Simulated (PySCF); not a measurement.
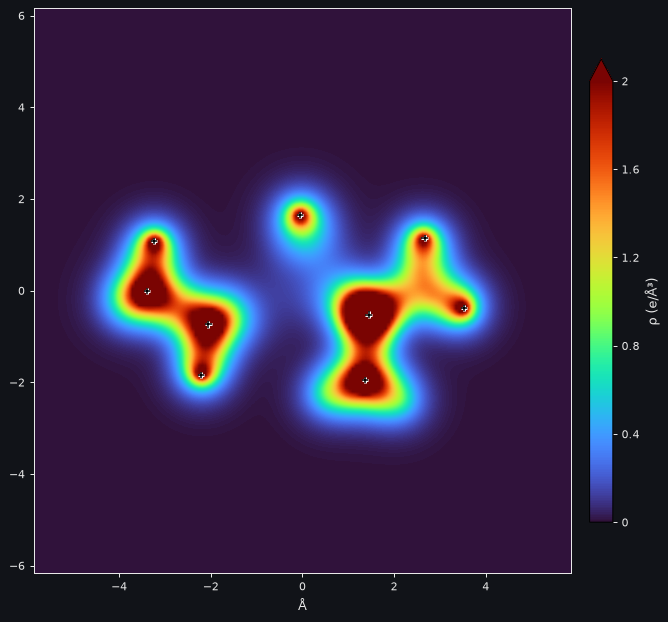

The total electron density on a plane through atoms (crosses mark nuclei in the plane).

Computed with PySCF, PBE0/pcSseg-1, SCF density, gas phase, non-relativistic.

Candidates:
A. C$_{8}$H$_{20}$Si (SMILES CC[Si](CC)(CC)CC)
B. C$_{9}$H$_{25}$N$_{3}$Si (SMILES [H][Si](N(C)CC)(N(C)CC)N(C)CC)

**Which candidate gave the map?**

Candidate B: C$_{9}$H$_{25}$N$_{3}$Si on the plane of atoms C5, C6 and H13, which holds H, C and N. C–N (1.44 Å): ρ is about 1.9 e/Å³ halfway. C–C (1.52 Å): the density is about 1.7 e/Å³ at the midpoint.

Time and hardware: of two timed runs behind this (PBE0/pcSseg-1 NMR shielding; inputs of 29 to 38 atoms), the shorter took 32 s of wall time and the longer 91 s, on 2 threads of AMD EPYC 9R45. The hosts were shared with other jobs.
